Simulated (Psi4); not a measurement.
## Excited-state calculation of TlBr

System: TlBr.
Method: TDDFT (CAM-B3LYP)/def2-QZVP, RKS, core potentials def2 (Psi4 1.11).

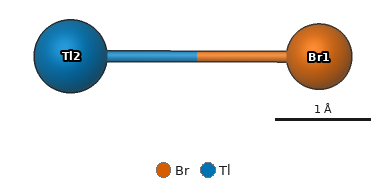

**Figure 1.** The structure as given in the input (ball-and-stick view, seen on its broad side; atoms are numbered from 1 in the order of the input). Sticks mark near contacts. Bond lengths as drawn: Br–Tl 2.62 Å.

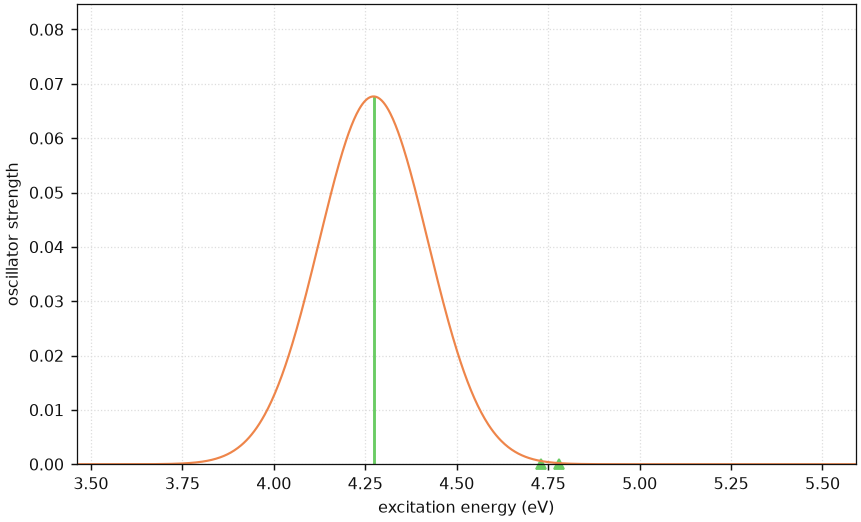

**Figure 2.** Computed excitations as sticks (degenerate states added up, dark ones marked on the axis), with a Gaussian envelope of 0.35 eV full width at half maximum, scaled to the tallest. Of the 4 states the lowest lies at 4.27 eV (f = 0.034); the strongest line is at 4.27 eV, or 290 nm (f = 0.068, summed over 2 states that lie within 0.004 eV).

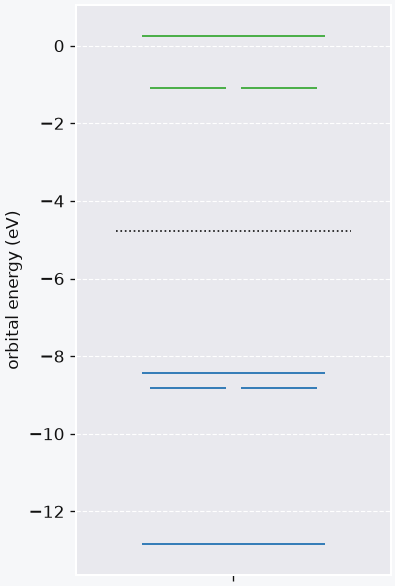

**Figure 3.** Orbital energies near the frontier; the dotted line parts filled from empty levels, and levels within 0.02 eV of each other stand side by side. Highest filled −8.44 eV, lowest empty −1.10 eV, 7.34 eV apart.

The input that produced these results follows, with the program's output.

**Input (calc.py)**
```python
import psi4

psi4.set_memory('1600 MB')
psi4.set_num_threads(1)
psi4.core.set_output_file('brtl.out', False)

m = psi4.geometry("""
0 1
Br     0.000000     0.000000     0.000000
Tl     0.000000     0.000000     2.618191
symmetry c1
""")

options = {'basis': 'def2-QZVP', 'puream': True, 'scf_type': 'df', 'dft_radial_points': 99, 'dft_spherical_points': 590, 'save_jk': True}
psi4.set_options(options)

from psi4.driver.procrouting.response.scf_response import tdscf_excitations
e, wfn = psi4.energy("cam-b3lyp", molecule=m, return_wfn=True)
states = tdscf_excitations(wfn, states=4, tda=False)
for k, s in enumerate(states, 1):
    print(f"root {k}: {s['EXCITATION ENERGY'] * 27.211386:.4f} eV  f = {s['OSCILLATOR STRENGTH (LEN)']:.4f}  {s['SYMMETRY']}")
print(f'total energy {e:.8f} hartree = {e * 27.211386:.5f} eV')
for k, v in sorted(psi4.core.scalar_variables().items()):
    print(f'{k:45s} {v:18.10f}')
```

Command:
```bash
python calc.py
```

**The program's output**
```
=> Loading Basis Set <=

    Name: DEF2-QZVP
    Role: ORBITAL
    Keyword: BASIS

    !!!  WARNING: ECP capability is in beta. Please check occupations closely.  !!!

         ---------------------------------------------------------
                                   SCF
                              RKS Reference
                        1 Threads,   1525 MiB Core
         ---------------------------------------------------------

  ==> Geometry <==

    Molecular point group: c1
    Full point group: C_inf_v

    Geometry (in Angstrom), charge = 0, multiplicity = 1:

       Center              X                  Y                   Z               Mass
    ------------   -----------------  -----------------  -----------------  -----------------
         BR           0.000000000000     0.000000000000    -1.890369419383    78.918337600000
         TL           0.000000000000     0.000000000000     0.727821580617   204.974427800000

  Running in c1 symmetry.

  Rotational constants: A = ************  B =      0.04316  C =      0.04316 [cm^-1]
  Rotational constants: A = ************  B =   1293.87184  C =   1293.87184 [MHz]
  Nuclear repulsion =  148.554956396401195

  Charge       = 0
  Multiplicity = 1
  Electrons    = 56
  Nalpha       = 28
  Nbeta        = 28

  ==> Algorithm <==

  SCF Algorithm Type is DF.
  DIIS enabled.
  MOM disabled.
  Fractional occupation disabled.
  Guess Type is SAD.
  Energy threshold   = 1.00e-06
  Density threshold  = 1.00e-06
  Integral threshold = 1.00e-12

  ==> Primary Basis <==

  Basis Set: DEF2-QZVP
    Blend: DEF2-QZVP
    Number of shells: 47
    Number of basis functions: 157
    Number of Cartesian functions: 195
    Spherical Harmonics?: true
    Max angular momentum: 4

  Core potential: DEF2-QZVP
    Number of shells: 4
    Number of ECP primitives: 26
    Number of ECP core electrons: 60
    Max angular momentum: 3

  ==> DFT Potential <==

   => LibXC <=

    Version 7.1.2

   => Composite Functional: CAM-B3LYP <=

    CAM-B3LYP Hyb-GGA Exchange-Correlation Functional

    Deriv               =              1
    GGA                 =           TRUE
    Meta                =          FALSE

    Exchange Hybrid     =           TRUE
    MP2 Hybrid          =          FALSE

   => Exchange Functionals <=

    0.3500         Becke 88 [omega = 0.3300]
    0.4600   Short-range recipe for B88 functional - erf [omega = 0.3300]

   => Exact (HF) Exchange <=

    0.4600            HF,LR [omega = 0.3300]
    0.1900               HF

   => Correlation Functionals <=

    0.1900   Vosko, Wilk & Nusair (VWN5)
    0.8100   Lee, Yang & Parr

   => LibXC Density Thresholds  <==

    XC_HYB_GGA_XC_CAM_B3LYP:  1.00E-14

   => Molecular Quadrature <=

    Radial Scheme          =       TREUTLER
    Pruning Scheme         =           NONE
    Nuclear Scheme         =       TREUTLER

    Blocking Scheme        =         OCTREE
    BS radius alpha        =              1
    Pruning alpha          =              1
    Radial Points          =             99
    Spherical Points       =            590
    Total Points           =         110059
    Total Blocks           =            983
    Max Points             =            256
    Max Functions          =            157
    Weights Tolerance      =       1.00E-15

   => Loading Basis Set <=

    Name: (DEF2-QZVP AUX)
    Role: JKFIT
    Keyword: DF_BASIS_SCF

  ==> Integral Setup <==

  DFHelper Memory: AOs need 0.290 GiB; user supplied 0.750 GiB.
  SCF_SUBTYPE=INCORE selected. In-core MEM_DF algorithm will be used.
  Using in-core AOs.

  ==> MemDFJK: Density-Fitted J/K Matrices <==

    J tasked:                   Yes
    K tasked:                   Yes
    wK tasked:                  Yes
    Omega:                3.300E-01
    Memory [MiB]:               767
    Algorithm:                 Core
    Schwarz Cutoff:           1E-12
    Mask sparsity (%):       1.5660
    Fitting Condition:        1E-10

   => Auxiliary Basis Set <=

  Basis Set: (DEF2-QZVP AUX)
    Blend: DEF2-UNIVERSAL-JKFIT
    Number of shells: 113
    Number of basis functions: 517
    Number of Cartesian functions: 732
    Spherical Harmonics?: true
    Max angular momentum: 6

  Cached 100.0% of DFT collocation blocks in 0.368 [GiB].

  Minimum eigenvalue in the overlap matrix is 7.2170969025E-04.
  Reciprocal condition number of the overlap matrix is 1.3272141551E-04.
    Using symmetric orthogonalization.

  ==> Pre-Iterations <==

  SCF Guess: Superposition of Atomic Densities via on-the-fly atomic UHF (no occupation information).

   -------------------------
    Irrep   Nso     Nmo
   -------------------------
     A        157     157
   -------------------------
    Total     157     157
   -------------------------

  ==> Iterations <==

                           Total Energy        Delta E     RMS |[F,P]|

   @DF-RKS iter SAD: -2744.30193357507414   -2.74430e+03   0.00000e+00
   @DF-RKS iter   1: -2746.33856463803795   -2.03663e+00   1.41749e-02 ADIIS/DIIS
   @DF-RKS iter   2: -2746.24363693366695    9.49277e-02   1.50717e-02 ADIIS/DIIS
   @DF-RKS iter   3: -2746.89322409392298   -6.49587e-01   8.52939e-04 ADIIS/DIIS
   @DF-RKS iter   4: -2746.90003252065026   -6.80843e-03   4.46450e-04 ADIIS/DIIS
   @DF-RKS iter   5: -2746.90179572578882   -1.76321e-03   3.76017e-05 DIIS
   @DF-RKS iter   6: -2746.90181892344708   -2.31977e-05   1.55117e-05 DIIS
   @DF-RKS iter   7: -2746.90182175448263   -2.83104e-06   4.19913e-06 DIIS
   @DF-RKS iter   8: -2746.90182209940303   -3.44920e-07   1.18144e-06 DIIS
   @DF-RKS iter   9: -2746.90182214873084   -4.93278e-08   2.40651e-07 DIIS
  Energy and wave function converged.

  ==> Post-Iterations <==

   Electrons on quadrature grid:
      Ntotal   =   55.9999996588 ; deviation = -3.412e-07

    Orbital Energies [Eh]
    ---------------------

    Doubly Occupied:

       1A   -482.863620     2A    -62.495197     3A    -56.312060
       4A    -56.311294     5A    -56.311294     6A     -8.706893
       7A     -6.532101     8A     -6.529441     9A     -6.529441
      10A     -5.106403    11A     -3.080650    12A     -3.080650
      13A     -3.074406    14A     -2.649318    15A     -2.648466
      16A     -2.648466    17A     -2.646318    18A     -2.646314
      19A     -0.805429    20A     -0.726986    21A     -0.726986
      22A     -0.721854    23A     -0.721854    24A     -0.714252
      25A     -0.471954    26A     -0.324409    27A     -0.324409
      28A     -0.310103

    Virtual:

      29A     -0.040248    30A     -0.040248    31A      0.009470
      32A      0.062281    33A      0.062281    34A      0.063464
      35A      0.089081    36A      0.127507    37A      0.127507
      38A      0.153370    39A      0.154551    40A      0.154551
      41A      0.241561    42A      0.265544    43A      0.265544
      44A      0.302081    45A      0.313224    46A      0.313224
      47A      0.387209    48A      0.387209    49A      0.411525
      50A      0.411525    51A      0.459899    52A      0.480933
      53A      0.480933    54A      0.483162    55A      0.483162
      56A      0.510792    57A      0.519055    58A      0.519055
      59A      0.542946    60A      0.542946    61A      0.553993
      62A      0.632759    63A      0.715653    64A      0.715653
      65A      0.829348    66A      1.022218    67A      1.090602
      68A      1.090602    69A      1.092162    70A      1.092162
      71A      1.109710    72A      1.109710    73A      1.146796
      74A      1.146796    75A      1.189909    76A      1.189909
      77A      1.218178    78A      1.218178    79A      1.225719
      80A      1.230679    81A      1.230679    82A      1.324829
      83A      1.324966    84A      1.324966    85A      1.406137
      86A      1.406137    87A      1.411108    88A      1.437939
      89A      1.437939    90A      1.511937    91A      1.511937
      92A      1.522987    93A      1.522987    94A      1.524995
      95A      1.524995    96A      1.588472    97A      1.655849
      98A      1.655850    99A      1.669329   100A      1.669329
     101A      1.836072   102A      1.949839   103A      1.976588
     104A      1.976588   105A      2.103745   106A      2.379060
     107A      2.790490   108A      2.790490   109A      2.798898
     110A      2.806702   111A      2.806702   112A      2.807126
     113A      2.807127   114A      2.809485   115A      2.809487
     116A      2.841209   117A      2.841209   118A      2.936583
     119A      2.936584   120A      2.955317   121A      2.955317
     122A      2.987649   123A      2.987649   124A      3.008944
     125A      3.008944   126A      3.083358   127A      3.352013
     128A      3.352013   129A      3.616908   130A      4.057807
     131A      4.057807   132A      4.462251   133A      5.055548
     134A      5.055552   135A      5.188895   136A      5.188895
     137A      5.409859   138A      7.844495   139A      7.858410
     140A      7.858410   141A      7.870000   142A      7.870003
     143A      7.930302   144A      7.930302   145A      8.161251
     146A     11.559774   147A     13.699641   148A     13.699641
     149A     14.028926   150A     28.984597   151A     31.813284
     152A     31.813284   153A     32.105376   154A     79.028368
     155A     94.646220   156A    321.429599   157A   1818.197826

    Final Occupation by Irrep:
              A
    DOCC [    28 ]
    NA   [    28 ]
    NB   [    28 ]

  @DF-RKS Final Energy: -2746.90182214873084

   => Energetics <=

    Nuclear Repulsion Energy =            148.5549563964011952
    One-Electron Energy =               -4182.4840372588014361
    Two-Electron Energy =                1369.2314543412446710
    DFT Exchange-Correlation Energy =     -82.2041956275753734
    Empirical Dispersion Energy =           0.0000000000000000
    VV10 Nonlocal Energy =                  0.0000000000000000
    Total Energy =                      -2746.9018221487303890

Computation Completed

Properties will be evaluated at   0.000000,   0.000000,   0.000000 [a0]

Properties computed using the SCF density matrix

 Multipole Moments:

 ------------------------------------------------------------------------------------
     Multipole            Electronic (a.u.)      Nuclear  (a.u.)        Total (a.u.)
 ------------------------------------------------------------------------------------

 L = 1.  Multiply by 2.5417464519 to convert [e a0] to [Debye]
 Dipole X            :         -0.0000002            0.0000000           -0.0000002
 Dipole Y            :          0.0000006            0.0000000            0.0000006
 Dipole Z            :         97.9231828          -96.1467642            1.7764187
 Magnitude           :                                                    1.7764187

 ------------------------------------------------------------------------------------

	total time  =         10 seconds =       0.17 minutes

******************************************************************************************
**********                               WARNING                                **********
**********       The names of excited state variables changed between 1.5       **********
**********     and 1.6. For a quick solution, remove the symmetry specifier     **********
**********   from the variable name. For full details, see 'Notes on Psivars'   **********
**********                        in the documentation.                         **********
******************************************************************************************

         ---------------------------------------------------------
                         TDSCF excitation energies
         ---------------------------------------------------------

  ==> Options <==

     Residual threshold  : 1.0000e-04
     Initial guess       : denominators
     Reference           : RHF
     Solver type         : RPA (Hamiltonian)

  ==> Requested Excitations <==

      4 singlet states with A symmetry

  ==> Seeking the lowest 4 singlet states with A symmetry

                        Generalized Hamiltonian Solver

  ==> Options <==

    Max number of iterations        = 60
    Eigenvector tolerance           = 1.0000e-04
    Max number of expansion vectors = 800

  => Iterations <=
                              Max[D[value]]     Max[|R|]   # vectors
  HamiltonianSolver iter   1:   1.77965e-01  2.14390e-01     16
  HamiltonianSolver iter   2:   7.70871e-03  4.98139e-02     24
  HamiltonianSolver iter   3:   4.08281e-04  1.30265e-02     32
  HamiltonianSolver iter   4:   2.94334e-05  2.52717e-03     40
  HamiltonianSolver iter   5:   9.13252e-07  4.03024e-04     46
  HamiltonianSolver iter   6:   2.33212e-08  6.61328e-05     50      Converged

******************************************************************************************
**********                               WARNING                                **********
**********  Length-gauge rotatory strengths are **NOT** gauge-origin invariant  **********
******************************************************************************************

                                    Excitation Energy         Total Energy        Oscillator Strength             Rotatory Strength
     #   Sym: GS->ES (Trans)        au              eV              au          au (length)    au (velocity)    au (length)    au (velocity)
    ---- -------------------- --------------- --------------- --------------- --------------- --------------- --------------- ---------------
     1        A->A (1 A)       0.15703         4.27287        -2746.74480      0.0338          0.0302          0.0000          0.0000
     2        A->A (1 A)       0.15703         4.27287        -2746.74480      0.0338          0.0302         -0.0000         -0.0000
     3        A->A (1 A)       0.17382         4.72999        -2746.72800      0.0000          0.0000         -0.0000          0.0000
     4        A->A (1 A)       0.17562         4.77890        -2746.72620      0.0000          0.0000          0.0000         -0.0000

Contributing excitations and de-excitations
Only contributions with abs(coeff) > 1.00e-01 will be printed:

Excited State    1 (1 A):   0.15703 au   290.17 nm f = 0.0338
  Sums of squares: Xssq =  1.002775e+00; Yssq =  2.774712e-03; Xssq - Yssq =  1.000000e+00
     28a  ->  29a    -0.990854 (98.179%)
     28a  ->  32a     0.110114 ( 1.213%)

Excited State    2 (1 A):   0.15703 au   290.17 nm f = 0.0338
  Sums of squares: Xssq =  1.002775e+00; Yssq =  2.774707e-03; Xssq - Yssq =  1.000000e+00
     28a  ->  30a     0.990854 (98.179%)
     28a  ->  33a    -0.110114 ( 1.213%)

Excited State    3 (1 A):   0.17382 au   262.12 nm f = 0.0000
  Sums of squares: Xssq =  1.000308e+00; Yssq =  3.077866e-04; Xssq - Yssq =  1.000000e+00
     26a  ->  29a    -0.698626 (48.808%)
     27a  ->  30a     0.698627 (48.808%)

Excited State    4 (1 A):   0.17562 au   259.44 nm f = 0.0000
  Sums of squares: Xssq =  1.000187e+00; Yssq =  1.865502e-04; Xssq - Yssq =  1.000000e+00
     26a  ->  29a    -0.698983 (48.858%)
     27a  ->  30a    -0.698981 (48.858%)

******************************************************************************************
**********                               WARNING                                **********
**********       The names of excited state variables changed between 1.5       **********
**********     and 1.6. For a quick solution, remove the symmetry specifier     **********
**********   from the variable name. For full details, see 'Notes on Psivars'   **********
**********                        in the documentation.                         **********
******************************************************************************************
```

**Standard output**
```
root 1: 4.2729 eV  f = 0.0338  A
root 2: 4.2729 eV  f = 0.0338  A
root 3: 4.7300 eV  f = 0.0000  A
root 4: 4.7789 eV  f = 0.0000  A
total energy -2746.90182215 hartree = -74747.00579 eV
CURRENT ENERGY                                  -2746.9018221487
CURRENT REFERENCE ENERGY                        -2746.9018221487
DD SOLVATION ENERGY                                 0.0000000000
DFT FUNCTIONAL TOTAL ENERGY                     -2746.9018221487
DFT TOTAL ENERGY                                -2746.9018221487
DFT VV10 ENERGY                                     0.0000000000
DFT XC ENERGY                                     -82.2041956276
GRID ELECTRONS ALPHA                               27.9999998294
GRID ELECTRONS BETA                                27.9999998294
GRID ELECTRONS TOTAL                               55.9999996588
NUCLEAR REPULSION ENERGY                          148.5549563964
ONE-ELECTRON ENERGY                             -4182.4840372588
PCM POLARIZATION ENERGY                             0.0000000000
PE ENERGY                                           0.0000000000
SCF ITERATION ENERGY                            -2746.9018221487
SCF ITERATIONS                                      9.0000000000
SCF TOTAL ENERGY                                -2746.9018221487
TWO-ELECTRON ENERGY                              1369.2314543412
XC GRID RADIAL POINTS                              99.0000000000
XC GRID SPHERICAL POINTS                          590.0000000000
XC GRID TOTAL POINTS                           110059.0000000000
```

**Key numbers**

```tsv
quantity	value
outcome	converged
total energy	−2746.901822 hartree
basis functions	157
HOMO	−8.44 eV
LUMO	−1.10 eV
dipole moment	4.52 D
lowest excitation	4.27 eV
hardware	1 thread of Intel Xeon (Sapphire Rapids), 64 GiB of memory available, shared host
wall time	40 s
peak memory	0.93 GiB
```
